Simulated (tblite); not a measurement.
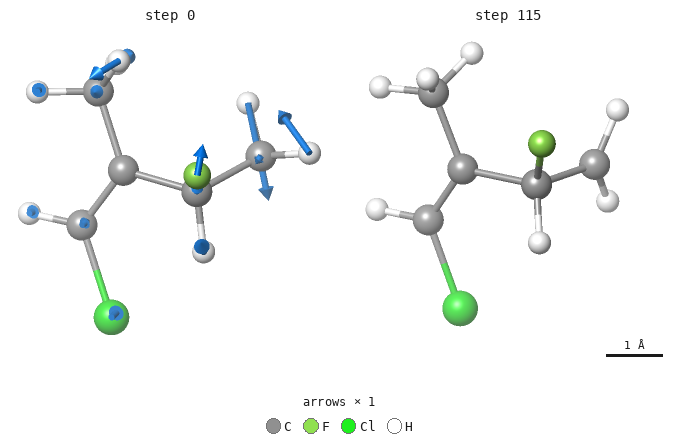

The structure of C₅H₇ClF (multiplicity 2) before (left) and after (right) a relaxation, at one scale. The blue arrows give the displacements, at their true length.

Style: ball-and-stick. Shown at a tilt.

Computed with GFN2-xTB geometry optimisation, gas phase in tblite 0.8.0. 

Summarise the run.

The atom that moves furthest after the best rigid fit is an H atom (1.86 Å). Largest moves by element: H 1.86 Å, F 0.58 Å, Cl 0.48 Å, C 0.29 Å. Among the contacts that change: C–C 1.512 → 1.468 Å, C–Cl 1.760 → 1.723 Å, C–H 1.105 → 1.071 Å, C–H 1.122 → 1.089 Å. Among the angles between lasting bonds that change: C–C–H 110.5° → 119.7°, H–C–H 112.8° → 120.3°, C–C–C 113.2° → 107.4°. Among other motions, groups turn about C–C by about 30°, C–C by about 25°. The energy falls by 12.9 kcal/mol in 115 geometry steps.

Time and hardware: the GFN2-xTB geometry optimisation behind this (14 atoms in its input) needed 0.65 s on one thread of Arm Neoverse V1, with a peak memory of 0.18 GiB. The host was shared with other jobs, which can slow a run.
